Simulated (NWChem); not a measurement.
## Optimise calculation of SiCl₃O (charge +1) (part 1 of 2)

System: SiCl₃O, charge +1.
Method: BP86/def2-SVP, RKS, dispersion D3(BJ) (NWChem 7.3.0).

The run did not end well. The geometry comes from this level: PBE0-D4/def2-TZVP.

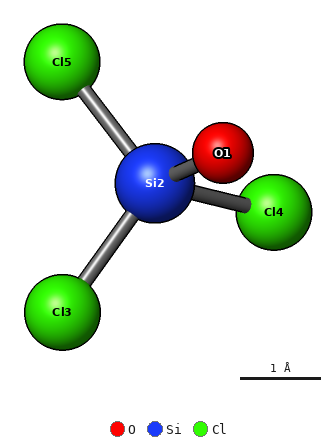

*The input geometry (ball-and-stick view, seen at a tilt; atoms are numbered from 1 in the order of the input).*

### Input file
```
start test
memory total 2200 mb
charge 1
geometry units atomic noautosym
  O      1.54012679    -2.02351873     1.96399236
  Si     0.07294343    -0.03552685     0.07747877
  Cl    -2.90356419     1.61684967     1.79618468
  Cl    -1.02574334    -2.39144841    -2.71874898
  Cl     2.41053464     2.69456048    -1.19733047
end
basis spherical bse
  * library def2-SVP
end
dft
  xc becke88 perdew86
  disp vdw 4
  grid fine
  convergence energy 1e-07
  maxiter 100
  mulliken
  print low
end
driver
  maxiter 60
end
freq
  temp 2 298.15 500
end
task dft optimize
task dft frequencies
```

Launch command:
```bash
nwchem test.nw > test.out
```

### What the program printed
```
Northwest Computational Chemistry Package (NWChem) 7.3.0
             --------------------------------------------------------

           Job information
           ---------------

    nwchem branch   = 7.3.0
    use scalapack   = T
    input           = test.nw
    prefix          = test.
    data base       = ./test.db
    status          = startup
    nproc           =        1

           Memory information
           ------------------

    heap     =     72089594 doubles =      550.0 Mbytes
    stack    =     72089599 doubles =      550.0 Mbytes
    global   =    144179200 doubles =     1100.0 Mbytes (distinct from heap & stack)
    total    =    288358393 doubles =     2200.0 Mbytes
    verify   = yes
    hardfail = no

           Directory information
           ---------------------

  0 permanent = .
  0 scratch   = .

                                NWChem Input Module
                                -------------------

          ------
          auto-z
          ------
  Looking for out-of-plane bends
  no constraints, skipping    0.0000000000000000
  no constraints, skipping    0.0000000000000000

                             Geometry "geometry" -> ""
                             -------------------------

 Output coordinates in a.u. (scale by  1.000000000 to convert to a.u.)

  No.       Tag          Charge          X              Y              Z
 ---- ---------------- ---------- -------------- -------------- --------------
    1 O                    8.0000     1.71104346    -2.24206426     2.22757550
    2 Si                  14.0000     0.24386010    -0.25407238     0.34106191
    3 Cl                  17.0000    -2.73264752     1.39830414     2.05976782
    4 Cl                  17.0000    -0.85482667    -2.60999394    -2.45516584
    5 Cl                  17.0000     2.58145131     2.47601495    -0.93374733

      Atomic Mass
      -----------

      O                 15.994910
      Si                27.976930
      Cl                34.968850

 Effective nuclear repulsion energy (a.u.)     433.9970728031

            Nuclear Dipole moment (a.u.)
            ----------------------------
        X                 Y               Z
 ---------------- ---------------- ----------------
     0.0000000000     0.0000000000    -0.0000000000

                                Z-matrix (autoz)
                                --------

 Units are Angstrom for bonds and degrees for angles

      Type          Name      I     J     K     L     M      Value
      ----------- --------  ----- ----- ----- ----- ----- ----------
    1 Stretch                  1     2                       1.64502
    2 Stretch                  2     3                       2.01809
    3 Stretch                  2     4                       2.02035
    4 Stretch                  2     5                       2.01802
    5 Bend                     1     2     3               111.83626
    6 Bend                     1     2     4               100.69980
    7 Bend                     1     2     5               111.80080
    8 Bend                     3     2     4               111.89052
    9 Bend                     3     2     5               108.59586
   10 Bend                     4     2     5               111.92097

            XYZ format geometry
            -------------------
     5
 geometry
 O                     0.90544527    -1.18644940     1.17878228
 Si                    0.12904522    -0.13444932     0.18048220
 Cl                   -1.44605490     0.73995074     1.08998227
 Cl                   -0.45235483    -1.38114941    -1.29921790
 Cl                    1.36604530     1.31025078    -0.49411784

 ==============================================================================
                                internuclear distances
 ------------------------------------------------------------------------------
       center one      |      center two      | atomic units |       a.u.
 ------------------------------------------------------------------------------
    2 Si               |   1 O                |     3.10864  |     3.10864
    3 Cl               |   2 Si               |     3.81365  |     3.81365
    4 Cl               |   2 Si               |     3.81790  |     3.81790
    5 Cl               |   2 Si               |     3.81351  |     3.81351
 ------------------------------------------------------------------------------
                         number of included internuclear distances:          4
 ==============================================================================

 ==============================================================================
                                 internuclear angles
 ------------------------------------------------------------------------------
        center 1       |       center 2       |       center 3       |  degrees
 ------------------------------------------------------------------------------
    1 O                |   2 Si               |   3 Cl               |   111.84
    1 O                |   2 Si               |   4 Cl               |   100.70
    1 O                |   2 Si               |   5 Cl               |   111.80
    3 Cl               |   2 Si               |   4 Cl               |   111.89
    3 Cl               |   2 Si               |   5 Cl               |   108.60
    4 Cl               |   2 Si               |   5 Cl               |   111.92
 ------------------------------------------------------------------------------
                            number of included internuclear angles:          6
 ==============================================================================

 Summary of "ao basis" -> "" (spherical)
 ------------------------------------------------------------------------------
       Tag                 Description            Shells   Functions and Types
 ---------------- ------------------------------  ------  ---------------------
 *                          def2-SVP                  on all atoms

  perdew86 is a nonlocal functional; adding perdew81 local functional.

                           NWChem Geometry Optimization
                           ----------------------------

  no constraints, skipping    0.0000000000000000
 maximum gradient threshold         (gmax) =   0.000450
 rms gradient threshold             (grms) =   0.000300
 maximum cartesian step threshold   (xmax) =   0.001800
 rms cartesian step threshold       (xrms) =   0.001200
 fixed trust radius                (trust) =   0.300000
 maximum step size to saddle      (sadstp) =   0.100000
 energy precision                  (eprec) =   5.0D-06
 maximum number of steps          (nptopt) =   60
 initial hessian option           (inhess) =    0
 line search option               (linopt) =    1
 hessian update option            (modupd) =    1
 saddle point option              (modsad) =    0
 initial eigen-mode to follow     (moddir) =    0
 initial variable to follow       (vardir) =    0
 follow first negative mode     (firstneg) =    T
 apply conjugacy                    (opcg) =    F
 source of zmatrix                         =   autoz

          -------------------
          Energy Minimization
          -------------------

 Names of Z-matrix variables
    1              2              3              4              5
    6              7              8              9             10

 Variables with the same non-blank name are constrained to be equal

 Using diagonal initial Hessian
 Scaling for Hessian diagonals: bonds = 1.00  angles = 0.25  torsions = 0.10

          --------
          Step   0
          --------

                         Geometry "geometry" -> "geometry"
                         ---------------------------------

 Output coordinates in a.u. (scale by  1.000000000 to convert to a.u.)

  No.       Tag          Charge          X              Y              Z
 ---- ---------------- ---------- -------------- -------------- --------------
    1 O                    8.0000     1.71104346    -2.24206426     2.22757550
    2 Si                  14.0000     0.24386010    -0.25407238     0.34106191
    3 Cl                  17.0000    -2.73264752     1.39830414     2.05976782
    4 Cl                  17.0000    -0.85482667    -2.60999394    -2.45516584
    5 Cl                  17.0000     2.58145131     2.47601495    -0.93374733

      Atomic Mass
      -----------

      O                 15.994910
      Si                27.976930
      Cl                34.968850

 Effective nuclear repulsion energy (a.u.)     433.9970728031

            Nuclear Dipole moment (a.u.)
            ----------------------------
        X                 Y               Z
 ---------------- ---------------- ----------------
     0.0000000000     0.0000000000    -0.0000000000

                                 NWChem DFT Module
                                 -----------------

                      Basis "ao basis" -> "ao basis" (spherical)
                      -----
  [basis functions not shown]

 Summary of "ao basis" -> "ao basis" (spherical)
 ------------------------------------------------------------------------------
       Tag                 Description            Shells   Functions and Types
 ---------------- ------------------------------  ------  ---------------------
 O                          def2-SVP                 6       14   3s2p1d
 Si                         def2-SVP                 8       18   4s3p1d
 Cl                         def2-SVP                 8       18   4s3p1d

  Caching 1-el integrals
   Time after variat. SCF:      0.2

     ---------------------------------------------
      Total Density - Mulliken Population Analysis
     ---------------------------------------------
```

The NWChem run behind this (5 atoms in its input) lasted 58 s of wall time on one thread of AMD EPYC 9B45 (Zen 5). The host was shared with other jobs.
